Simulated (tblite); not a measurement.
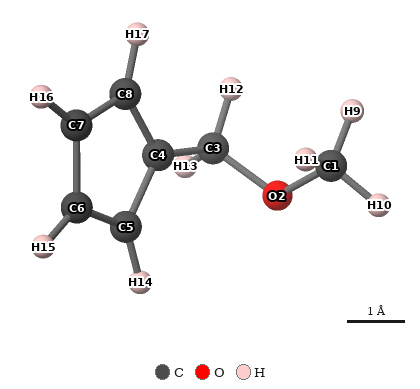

**Figure 1.** The structure as given in the input (ball-and-stick view, seen at a tilt; atoms are numbered from 1 in the order of the input).

Geometry relaxation of C$_{7}$H$_{9}$O (part 1 of 2)

The run: geometry relaxation of C$_{7}$H$_{9}$O, multiplicity 2, SMILES COC[C]1C=CC=C1. Method and program: GFN2-xTB geometry optimisation, gas phase (tblite 0.8.0).

It belongs to a series of runs on one base structure; here: X = H replaced by CH2OCH3.

**Input file**
```
{"job": {"kind": "relax", "xc": "GFN2-xTB", "basis": "xTB"}, "charge": 0, "multiplicity": 2}
C      1.953600     1.603100    -0.002800
O      2.067900     0.213000     0.217800
C      1.159200    -0.566600    -0.540600
C     -0.206200    -0.548100     0.057100
C     -0.508800    -0.903800     1.440500
C     -1.846900    -0.815900     1.548300
C     -2.415100    -0.416400     0.272000
C     -1.429200    -0.256200    -0.623700
H      2.133200     1.837200    -1.053800
H      2.692400     2.119800     0.607100
H      0.953500     1.963800     0.296700
H      1.134700    -0.215400    -1.581000
H      1.521300    -1.590500    -0.548500
H      0.215300    -1.165700     2.189000
H     -2.421500    -0.994200     2.445600
H     -3.475200    -0.280800     0.117800
H     -1.535000     0.028600    -1.658200
```

The first line tells a small driver script what to run in tblite; the rest is the geometry in Å.

Run on 1 CPU thread, shared host.

Launch command:
```bash
OMP_NUM_THREADS=1 python <driver script> task.json out
```

**The program's output**
```
step      E/eV     max force
  0    -640.59726    1.486
  1    -640.64033    0.858
  2    -640.65547    0.380
  3    -640.66577    0.280
  4    -640.67358    0.254
  5    -640.67657    0.133
  6    -640.67873    0.098
  7    -640.68005    0.101
  8    -640.68073    0.062
  9    -640.68103    0.043
 10    -640.68126    0.042
 11    -640.68151    0.053
 12    -640.68181    0.055
 13    -640.68215    0.042
 14    -640.68255    0.048
 15    -640.68302    0.061
 16    -640.68354    0.062
 17    -640.68404    0.064
 18    -640.68447    0.047
 19    -640.68490    0.046
 20    -640.68536    0.065
 21    -640.68585    0.067
 22    -640.68631    0.072
 23    -640.68677    0.057
 24    -640.68729    0.063
 25    -640.68794    0.082
 26    -640.68868    0.075
 27    -640.68955    0.074
 28    -640.69063    0.084
 29    -640.69204    0.107
 30    -640.69370    0.126
 31    -640.69530    0.102
 32    -640.69661    0.083
 33    -640.69768    0.085
 34    -640.69867    0.085
 35    -640.69938    0.082
 36    -640.69963    0.098
 37    -640.70014    0.047
 38    -640.70046    0.042
 39    -640.70096    0.043
 40    -640.70138    0.045
 41    -640.70187    0.057
 42    -640.70230    0.055
 43    -640.70284    0.054
 44    -640.70331    0.049
 45    -640.70382    0.047
 46    -640.70433    0.051
 47    -640.70480    0.052
 48    -640.70513    0.040
 49    -640.70532    0.032
 50    -640.70547    0.028
 51    -640.70564    0.033
 52    -640.70585    0.030
 53    -640.70605    0.030
 54    -640.70619    0.030
 55    -640.70631    0.030
 56    -640.70645    0.028
 57    -640.70665    0.032
 58    -640.70689    0.038
 59    -640.70714    0.047
 60    -640.70741    0.050
 61    -640.70774    0.048
 62    -640.70812    0.044
 63    -640.70847    0.050
 64    -640.70877    0.053
 65    -640.70908    0.058
 66    -640.70946    0.051
 67    -640.70990    0.049
 68    -640.71035    0.055
 69    -640.71083    0.065
 70    -640.71146    0.087
 71    -640.71231    0.101
 72    -640.71347    0.106
 73    -640.71509    0.087
 74    -640.71610    0.078
 75    -640.71719    0.072
 76    -640.71837    0.089
 77    -640.71913    0.091
 78    -640.71988    0.079
 79    -640.72040    0.048
 80    -640.72092    0.043
 81    -640.72116    0.057
 82    -640.72152    0.064
 83    -640.72173    0.050
 84    -640.72194    0.030
 85    -640.72208    0.022
 86    -640.72218    0.019
 87    -640.72224    0.020
 88    -640.72231    0.022
 89    -640.72239    0.028
 90    -640.72250    0.038
 91    -640.72261    0.033
 92    -640.72270    0.021
 93    -640.72277    0.020
 94    -640.72283    0.019
 95    -640.72288    0.021
 96    -640.72292    0.015
 97    -640.72295    0.010
 98    -640.72297    0.009
```

**Trajectory as extended XYZ (Å, eV, eV/Å), 13 of the 99 frames kept, from step=0 to step=98**
```
17
Properties=species:S:1:pos:R:3:forces:R:3 step=0 energy=-640.59726
C     1.9536    1.6031   -0.0028   -0.4620  -0.1510   0.1750
O     2.0679    0.2130    0.2178    0.4320  -0.0100   0.0380
C     1.1592   -0.5666   -0.5406   -0.3420   0.6010   0.0860
C    -0.2062   -0.5481    0.0571   -0.0060  -0.2980   0.1770
C    -0.5088   -0.9038    1.4405    0.4670   0.3840  -1.1780
C    -1.8469   -0.8159    1.5483   -0.6170  -0.0620   0.6950
C    -2.4151   -0.4164    0.2720   -1.2950  -0.0710   0.7260
C    -1.4292   -0.2562   -0.6237    1.1320  -0.0090  -0.3690
H     2.1332    1.8372   -1.0538   -0.0520   0.0870  -0.1390
H     2.6924    2.1198    0.6071    0.0810  -0.2460   0.0410
H     0.9535    1.9638    0.2967    0.1670  -0.0420  -0.1660
H     1.1347   -0.2154   -1.5810   -0.0400   0.0630  -0.0720
H     1.5213   -1.5905   -0.5485    0.3020  -0.2400   0.1720
H     0.2153   -1.1657    2.1890   -0.0280   0.0430  -0.1410
H    -2.4215   -0.9942    2.4456   -0.0150  -0.0020  -0.1820
H    -3.4752   -0.2808    0.1178    0.1200  -0.0050  -0.0200
H    -1.5350    0.0286   -1.6582    0.1570  -0.0410   0.1580
17
Properties=species:S:1:pos:R:3:forces:R:3 step=8 energy=-640.68073
C     1.9462    1.5951   -0.0019    0.0010  -0.0030   0.0000
O     2.0927    0.2122    0.2014    0.0040  -0.0010  -0.0030
C     1.1602   -0.5517   -0.5387   -0.0260  -0.0010   0.0230
C    -0.2075   -0.5561    0.0508    0.0040  -0.0120  -0.0110
C    -0.5164   -0.8863    1.4134    0.0230   0.0120   0.0070
C    -1.8629   -0.8091    1.5670    0.0480  -0.0060  -0.0030
C    -2.4409   -0.4166    0.2888    0.0530   0.0020  -0.0320
C    -1.4227   -0.2700   -0.6141   -0.0050   0.0030   0.0210
H     2.1171    1.8492   -1.0561    0.0010   0.0420   0.0000
H     2.6993    2.0810    0.6152   -0.0070  -0.0090   0.0000
H     0.9500    1.9501    0.2866    0.0010  -0.0300   0.0340
H     1.1308   -0.2022   -1.5822   -0.0220  -0.0310  -0.0040
H     1.5560   -1.5763   -0.5222    0.0010   0.0080  -0.0030
H     0.2174   -1.1518    2.1493    0.0040   0.0160   0.0080
H    -2.4295   -1.0030    2.4575   -0.0170   0.0000   0.0120
H    -3.4894   -0.2741    0.1114   -0.0480   0.0200  -0.0070
H    -1.5077    0.0216   -1.6429   -0.0140  -0.0110  -0.0420
17
Properties=species:S:1:pos:R:3:forces:R:3 step=16 energy=-640.68354
C     1.9433    1.5945    0.0037    0.0000  -0.0050   0.0170
O     2.1034    0.2097    0.1813    0.0020  -0.0110  -0.0320
C     1.1602   -0.5566   -0.5424   -0.0270  -0.0080  -0.0110
C    -0.2049   -0.5575    0.0513    0.0100   0.0120  -0.0130
C    -0.5099   -0.8755    1.4116   -0.0050   0.0030   0.0230
C    -1.8586   -0.8031    1.5632    0.0330   0.0120   0.0190
C    -2.4395   -0.4144    0.2846    0.0540   0.0040  -0.0310
C    -1.4248   -0.2745   -0.6182    0.0320  -0.0250   0.0150
H     2.1054    1.8802   -1.0443   -0.0370  -0.0150   0.0050
H     2.6993    2.0721    0.6233   -0.0050   0.0060   0.0240
H     0.9469    1.9282    0.3142   -0.0010   0.0130   0.0100
H     1.1128   -0.2224   -1.5893    0.0440   0.0110  -0.0300
H     1.5596   -1.5793   -0.5177   -0.0160  -0.0120  -0.0150
H     0.2253   -1.1314    2.1497   -0.0080   0.0040   0.0100
H    -2.4276   -0.9987    2.4510   -0.0190   0.0020   0.0520
H    -3.4870   -0.2618    0.1123   -0.0580   0.0000  -0.0110
H    -1.5111    0.0025   -1.6510    0.0020   0.0080  -0.0340
17
Properties=species:S:1:pos:R:3:forces:R:3 step=24 energy=-640.68729
C     1.9311    1.5872    0.0216   -0.0140  -0.0030   0.0230
O     2.1203    0.1992    0.1422   -0.0290  -0.0100   0.0090
C     1.1621   -0.5636   -0.5640   -0.0290  -0.0230   0.0110
C    -0.1991   -0.5539    0.0419    0.0240   0.0240   0.0100
C    -0.5020   -0.8491    1.4138    0.0000  -0.0120  -0.0100
C    -1.8501   -0.7807    1.5668    0.0370   0.0100  -0.0250
C    -2.4319   -0.4123    0.2824    0.0420   0.0080  -0.0460
C    -1.4188   -0.2890   -0.6281    0.0330  -0.0070   0.0290
H     2.0575    1.9178   -1.0179   -0.0080  -0.0240   0.0130
H     2.6908    2.0528    0.6459    0.0250   0.0080  -0.0170
H     0.9399    1.8957    0.3712   -0.0320  -0.0260   0.0090
H     1.1164   -0.2469   -1.6179   -0.0140   0.0380   0.0180
H     1.5486   -1.5908   -0.5305    0.0220  -0.0180  -0.0090
H     0.2308   -1.0952    2.1586    0.0020   0.0180  -0.0300
H    -2.4194   -0.9754    2.4564    0.0160   0.0360   0.0070
H    -3.4785   -0.2542    0.1074   -0.0570  -0.0180   0.0010
H    -1.5048   -0.0294   -1.6665   -0.0190   0.0000   0.0070
17
Properties=species:S:1:pos:R:3:forces:R:3 step=33 energy=-640.69768
C     1.8790    1.5415    0.0898    0.0230   0.0150  -0.0100
O     2.1419    0.1598    0.1001   -0.0580   0.0020   0.0030
C     1.1728   -0.5847   -0.6076   -0.0610  -0.0010   0.0110
C    -0.1794   -0.5548    0.0147    0.0050   0.0240  -0.0090
C    -0.4659   -0.7814    1.3979   -0.0160  -0.0110  -0.0120
C    -1.8140   -0.7023    1.5596    0.0360   0.0030  -0.0070
C    -2.4122   -0.4035    0.2628    0.0520  -0.0150  -0.0210
C    -1.4080   -0.3116   -0.6577    0.0340  -0.0690   0.0360
H     1.9026    1.9435   -0.9310    0.0040  -0.0250  -0.0340
H     2.6712    2.0031    0.6738   -0.0070   0.0390   0.0400
H     0.9020    1.7750    0.5302    0.0500  -0.0290   0.0370
H     1.1114   -0.2407   -1.6531    0.0230  -0.0090   0.0100
H     1.5466   -1.6179   -0.5981    0.0120   0.0320  -0.0270
H     0.2727   -0.9886    2.1499   -0.0140   0.0200  -0.0540
H    -2.3653   -0.8381    2.4710   -0.0270   0.0110  -0.0080
H    -3.4649   -0.2895    0.0879   -0.0300   0.0340   0.0090
H    -1.4975   -0.0978   -1.7069   -0.0290  -0.0200   0.0360
17
Properties=species:S:1:pos:R:3:forces:R:3 step=41 energy=-640.70187
C     1.8591    1.5206    0.1289    0.0120  -0.0050   0.0130
O     2.1483    0.1450    0.0822   -0.0030  -0.0290  -0.0140
C     1.1768   -0.5884   -0.6333   -0.0510  -0.0110   0.0220
C    -0.1721   -0.5619   -0.0059   -0.0300  -0.0070  -0.0020
C    -0.4499   -0.7451    1.3865   -0.0020  -0.0090  -0.0130
C    -1.7969   -0.6620    1.5568    0.0230   0.0030  -0.0080
C    -2.4038   -0.4074    0.2548    0.0230   0.0050   0.0080
C    -1.4057   -0.3496   -0.6751   -0.0240   0.0000   0.0060
H     1.8250    1.9480   -0.8812   -0.0150   0.0180   0.0050
H     2.6615    1.9888    0.6941    0.0250  -0.0040   0.0040
H     0.9018    1.7069    0.6288    0.0010   0.0380  -0.0150
H     1.1122   -0.2370   -1.6770    0.0250   0.0250   0.0340
H     1.5510   -1.6211   -0.6409    0.0070   0.0110  -0.0080
H     0.3027   -0.9230    2.1313   -0.0330   0.0040  -0.0010
H    -2.3496   -0.7617    2.4732    0.0300  -0.0020  -0.0180
H    -3.4579   -0.2842    0.0860    0.0170   0.0040   0.0070
H    -1.5095   -0.1559   -1.7257   -0.0060  -0.0410  -0.0210
17
Properties=species:S:1:pos:R:3:forces:R:3 step=49 energy=-640.70532
C     1.8555    1.5108    0.1556   -0.0030   0.0080   0.0140
O     2.1398    0.1345    0.0937    0.0010   0.0000  -0.0150
C     1.1757   -0.5857   -0.6442   -0.0230   0.0040   0.0000
C    -0.1761   -0.5772   -0.0256   -0.0110  -0.0040   0.0170
C    -0.4429   -0.7318    1.3717   -0.0040   0.0160   0.0080
C    -1.7870   -0.6379    1.5519    0.0020   0.0090   0.0010
C    -2.4038   -0.4086    0.2508    0.0060  -0.0090   0.0040
C    -1.4156   -0.3843   -0.6912   -0.0160  -0.0050   0.0130
H     1.7880    1.9478   -0.8492    0.0300  -0.0110   0.0010
H     2.6761    1.9727    0.6997    0.0110   0.0000   0.0000
H     0.9129    1.7003    0.6810   -0.0040   0.0160   0.0160
H     1.1233   -0.2034   -1.6765   -0.0140  -0.0050  -0.0150
H     1.5550   -1.6161   -0.6764    0.0010   0.0080  -0.0090
H     0.3114   -0.8893    2.1184    0.0010  -0.0110  -0.0090
H    -2.3291   -0.7181    2.4757    0.0050   0.0070  -0.0040
H    -3.4578   -0.2696    0.0957    0.0070  -0.0210  -0.0210
H    -1.5322   -0.2320   -1.7476    0.0110  -0.0050   0.0000
```

Run time: the GFN2-xTB geometry optimisation behind this (17 atoms in its input) took 0.59 s of wall time on one thread of Arm Neoverse V1, with a peak memory of 0.18 GiB. The machine was shared with other jobs, which can slow a run.
